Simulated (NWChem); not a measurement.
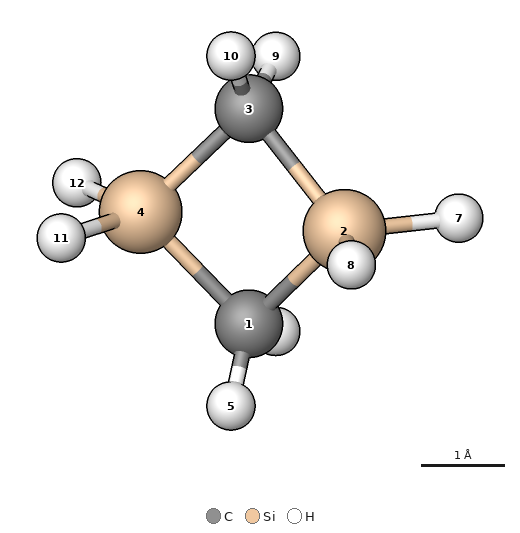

The structure as given in the input (ball-and-stick view, seen at a tilt; atoms are numbered from 1 in the order of the input). Bond lengths as drawn: C–H 1.09 Å, C–Si 1.89 Å and H–Si 1.49 Å.

Energy and gradient calculation of C$_{2}$H$_{8}$Si$_{2}$ (part 1 of 2)

- system: C$_{2}$H$_{8}$Si$_{2}$, SMILES C1[SiH2]C[SiH2]1
- method: HF/def2-SVP, RHF (NWChem 7.3.0)

The geometry comes from this level: PBE0-D4/def2-TZVP.

## Log
```
Northwest Computational Chemistry Package (NWChem) 7.3.0
             --------------------------------------------------------

           Job information
           ---------------

    nwchem branch   = 7.3.0
    use scalapack   = T
    input           = a.nw
    prefix          = a.
    data base       = ./a.db
    status          = startup
    nproc           =        1

           Memory information
           ------------------

    heap     =     28835838 doubles =      220.0 Mbytes
    stack    =    115343355 doubles =      880.0 Mbytes
    global   =    144179200 doubles =     1100.0 Mbytes (distinct from heap & stack)
    total    =    288358393 doubles =     2200.0 Mbytes
    verify   = yes
    hardfail = no

           Directory information
           ---------------------

  0 permanent = .
  0 scratch   = .

                                NWChem Input Module
                                -------------------

                                      C2H8Si2
                                      -------

 Scaling coordinates for geometry "geometry" by  1.889725989
 (inverse scale =  0.529177249)

                             Geometry "geometry" -> ""
                             -------------------------

 Output coordinates in angstroms (scale by  1.889725989 to convert to a.u.)

  No.       Tag          Charge          X              Y              Z
 ---- ---------------- ---------- -------------- -------------- --------------
    1 C                    6.0000    -0.41840000     0.25180000    -1.26470000
    2 Si                  14.0000     1.24430000     0.18390000    -0.36260000
    3 C                    6.0000     0.38090000    -0.00330000     1.31150000
    4 Si                  14.0000    -1.19060000    -0.40240000     0.33480000
    5 H                    1.0000    -0.53940000    -0.33040000    -2.17670000
    6 H                    1.0000    -0.72380000     1.28290000    -1.46410000
    7 H                    1.0000     2.12550000     1.37480000    -0.51800000
    8 H                    1.0000     2.02160000    -1.03290000    -0.72430000
    9 H                    1.0000     0.29780000     0.95680000     1.82850000
   10 H                    1.0000     0.76030000    -0.74520000     2.01230000
   11 H                    1.0000    -1.44480000    -1.86750000     0.26860000
   12 H                    1.0000    -2.43660000     0.27630000     0.78860000

      Atomic Mass
      -----------

      C                 12.000000
      Si                27.976930
      H                  1.007825

 Effective nuclear repulsion energy (a.u.)     221.0086993717

            Nuclear Dipole moment (a.u.)
            ----------------------------
        X                 Y               Z
 ---------------- ---------------- ----------------
     1.1100250457    -3.1240950043    -0.1766893799

            XYZ format geometry
            -------------------
    12
 geometry
 C                    -0.41840000     0.25180000    -1.26470000
 Si                    1.24430000     0.18390000    -0.36260000
 C                     0.38090000    -0.00330000     1.31150000
 Si                   -1.19060000    -0.40240000     0.33480000
 H                    -0.53940000    -0.33040000    -2.17670000
 H                    -0.72380000     1.28290000    -1.46410000
 H                     2.12550000     1.37480000    -0.51800000
 H                     2.02160000    -1.03290000    -0.72430000
 H                     0.29780000     0.95680000     1.82850000
 H                     0.76030000    -0.74520000     2.01230000
 H                    -1.44480000    -1.86750000     0.26860000
 H                    -2.43660000     0.27630000     0.78860000

 ==============================================================================
                                internuclear distances
 ------------------------------------------------------------------------------
       center one      |      center two      | atomic units |  angstroms
 ------------------------------------------------------------------------------
    2 Si               |   1 C                |     3.57701  |     1.89287
    3 C                |   2 Si               |     3.57708  |     1.89291
    4 Si               |   1 C                |     3.57686  |     1.89279
    4 Si               |   3 C                |     3.57695  |     1.89284
    5 H                |   1 C                |     2.05741  |     1.08873
    6 H                |   1 C                |     2.06681  |     1.09371
    7 H                |   2 Si               |     2.81493  |     1.48960
    8 H                |   2 Si               |     2.81285  |     1.48850
    9 H                |   3 C                |     2.06663  |     1.09361
   10 H                |   3 C                |     2.05753  |     1.08880
   11 H                |   4 Si               |     2.81278  |     1.48846
   12 H                |   4 Si               |     2.81505  |     1.48966
 ------------------------------------------------------------------------------
                         number of included internuclear distances:         12
 ==============================================================================

 ==============================================================================
                                 internuclear angles
 ------------------------------------------------------------------------------
        center 1       |       center 2       |       center 3       |  degrees
 ------------------------------------------------------------------------------
    2 Si               |   1 C                |   4 Si               |    86.75
    2 Si               |   1 C                |   5 H                |   118.53
    2 Si               |   1 C                |   6 H                |   111.47
    4 Si               |   1 C                |   5 H                |   118.54
    4 Si               |   1 C                |   6 H                |   111.47
    5 H                |   1 C                |   6 H                |   108.69
    1 C                |   2 Si               |   3 C                |    91.40
    1 C                |   2 Si               |   7 H                |   116.18
    1 C                |   2 Si               |   8 H                |   111.85
    3 C                |   2 Si               |   7 H                |   116.18
    3 C                |   2 Si               |   8 H                |   111.85
    7 H                |   2 Si               |   8 H                |   108.62
    2 Si               |   3 C                |   4 Si               |    86.74
    2 Si               |   3 C                |   9 H                |   111.47
    2 Si               |   3 C                |  10 H                |   118.53
    4 Si               |   3 C                |   9 H                |   111.47
    4 Si               |   3 C                |  10 H                |   118.54
    9 H                |   3 C                |  10 H                |   108.69
    1 C                |   4 Si               |   3 C                |    91.40
    1 C                |   4 Si               |  11 H                |   111.86
    1 C                |   4 Si               |  12 H                |   116.18
    3 C                |   4 Si               |  11 H                |   111.86
    3 C                |   4 Si               |  12 H                |   116.18
   11 H                |   4 Si               |  12 H                |   108.61
 ------------------------------------------------------------------------------
                            number of included internuclear angles:         24
 ==============================================================================

 Summary of "ao basis" -> "" (spherical)
 ------------------------------------------------------------------------------
       Tag                 Description            Shells   Functions and Types
 ---------------- ------------------------------  ------  ---------------------
 *                          def2-SVP                  on all atoms

                      Basis "ao basis" -> "ao basis" (spherical)
                      -----
  [basis functions not shown]

 Summary of "ao basis" -> "ao basis" (spherical)
 ------------------------------------------------------------------------------
       Tag                 Description            Shells   Functions and Types
 ---------------- ------------------------------  ------  ---------------------
 C                          def2-SVP                 6       14   3s2p1d
 Si                         def2-SVP                 8       18   4s3p1d
 H                          def2-SVP                 3        5   2s1p

                                 NWChem SCF Module
                                 -----------------

                                      C2H8Si2

  ao basis        = "ao basis"
  functions       =   104
  atoms           =    12
  closed shells   =    24
  open shells     =     0
  charge          =   0.00
  wavefunction    = RHF
  input vectors   = atomic
  output vectors  = ./a.movecs
  use symmetry    = F
  symmetry adapt  = F

 Summary of "ao basis" -> "ao basis" (spherical)
 ------------------------------------------------------------------------------
       Tag                 Description            Shells   Functions and Types
 ---------------- ------------------------------  ------  ---------------------
 C                          def2-SVP                 6       14   3s2p1d
 Si                         def2-SVP                 8       18   4s3p1d
 H                          def2-SVP                 3        5   2s1p

 Forming initial guess at       0.1s

      Superposition of Atomic Density Guess
      -------------------------------------

 Sum of atomic energies:        -656.72094179

      Non-variational initial energy
      ------------------------------

 Total energy =    -659.118490
 1-e energy   =   -1345.115433
 2-e energy   =     464.988243
 HOMO         =      -0.318084
 LUMO         =       0.038209

 Starting SCF solution at       0.6s

 ----------------------------------------------
         Quadratically convergent ROHF

 Convergence threshold     :          1.000E-08
 Maximum no. of iterations :           80
 Final Fock-matrix accuracy:          1.000E-10
 ----------------------------------------------

              iter       energy          gnorm     gmax       time
             ----- ------------------- --------- --------- --------
                 1     -657.9591086047  7.59D-01  1.81D-01      2.0
                 2     -658.0088997684  2.49D-01  6.63D-02      3.5
                 3     -658.0151797663  9.45D-03  2.80D-03      7.2
                 4     -658.0151906032  2.87D-05  6.47D-06     13.3
                 5     -658.0151906033  3.46D-10  2.20D-10     24.4

       Final RHF  results
       ------------------

         Total SCF energy =   -658.015190603329
      One-electron energy =  -1348.731432146408
      Two-electron energy =    469.707542171334
 Nuclear repulsion energy =    221.008699371746

        Time for solution =     23.9s

             Final eigenvalues
             -----------------

              1
    1  -68.7532
    2  -68.7531
    3  -11.2014
    4  -11.2014
    5   -6.1241
    6   -6.1240
    7   -4.2347
    8   -4.2345
    9   -4.2342
   10   -4.2342
   11   -4.2336
   12   -4.2336
   13   -0.9743
   14   -0.8897
   15   -0.6838
   16   -0.6714
   17   -0.5914
   18   -0.5517
   19   -0.5503
   20   -0.4752
   21   -0.4549
   22   -0.4448
   23   -0.4197
   24   -0.3890
   25    0.1363
   26    0.1517
   27    0.1636
   28    0.2131
   29    0.2307
   30    0.2327
   31    0.2484
   32    0.2638
   33    0.2710
   34    0.2732

                       ROHF Final Molecular Orbital Analysis
                       -------------------------------------

 Vector   13  Occ=2.000000D+00  E=-9.742996D-01
              MO Center= -1.5D-02,  1.1D-01,  2.1D-02, r^2= 2.4D+00
   Bfn.  Coefficient  Atom+Function         Bfn.  Coefficient  Atom+Function
  ----- ------------  ---------------      ----- ------------  ---------------
     2      0.292449   1 C  s                34      0.292409   3 C  s
    17      0.217885   2 Si s                49      0.217903   4 Si s
     1     -0.156290   1 C  s                33     -0.156270   3 C  s
     3      0.153436   1 C  s                35      0.153417   3 C  s
    16      0.151303   2 Si s                48      0.151316   4 Si s

 Vector   14  Occ=2.000000D+00  E=-8.897069D-01
              MO Center= -2.7D-02,  1.7D-01,  3.0D-02, r^2= 3.3D+00
   Bfn.  Coefficient  Atom+Function         Bfn.  Coefficient  Atom+Function
  ----- ------------  ---------------      ----- ------------  ---------------
     2      0.333070   1 C  s                34     -0.333101   3 C  s
     3      0.179997   1 C  s                35     -0.180013   3 C  s
     1     -0.175479   1 C  s                33      0.175496   3 C  s

 Vector   15  Occ=2.000000D+00  E=-6.837905D-01
              MO Center=  3.0D-02, -1.2D-01, -1.6D-02, r^2= 4.5D+00
   Bfn.  Coefficient  Atom+Function         Bfn.  Coefficient  Atom+Function
  ----- ------------  ---------------      ----- ------------  ---------------
    17      0.400045   2 Si s                49     -0.399878   4 Si s
    16      0.256947   2 Si s                48     -0.256842   4 Si s
    75      0.157044   7 H  s               100     -0.156962  12 H  s

 Vector   16  Occ=2.000000D+00  E=-6.714212D-01
              MO Center=  1.3D-02, -4.0D-02, -2.7D-03, r^2= 4.2D+00
   Bfn.  Coefficient  Atom+Function         Bfn.  Coefficient  Atom+Function
  ----- ------------  ---------------      ----- ------------  ---------------
    17      0.307153   2 Si s                49      0.307344   4 Si s
    16      0.192400   2 Si s                48      0.192526   4 Si s
    38     -0.191161   3 C  pz                6      0.176341   1 C  pz
    65     -0.152986   5 H  s                90     -0.152943  10 H  s

 Vector   17  Occ=2.000000D+00  E=-5.914466D-01
              MO Center=  1.7D-02, -6.0D-02, -6.2D-03, r^2= 3.9D+00
   Bfn.  Coefficient  Atom+Function         Bfn.  Coefficient  Atom+Function
  ----- ------------  ---------------      ----- ------------  ---------------
    37      0.240861   3 C  py                5      0.220168   1 C  py
    65     -0.208424   5 H  s                90     -0.208399  10 H  s
    70      0.159649   6 H  s                85      0.159628   9 H  s

 Vector   18  Occ=2.000000D+00  E=-5.516865D-01
              MO Center= -3.6D-02,  2.1D-01,  3.8D-02, r^2= 4.8D+00
   Bfn.  Coefficient  Atom+Function         Bfn.  Coefficient  Atom+Function
  ----- ------------  ---------------      ----- ------------  ---------------
    75      0.213385   7 H  s               100      0.213355  12 H  s
    54     -0.194213   4 Si px               22      0.186995   2 Si px
    38      0.167311   3 C  pz
```

The NWChem run behind this (12 atoms in its input) took 30 s (wall time) on one thread of Intel Xeon Platinum 8259CL (Skylake/Cascade Lake). Launch command: `nwchem a.nw > a.out`. The host was shared with other jobs, which can slow a run.
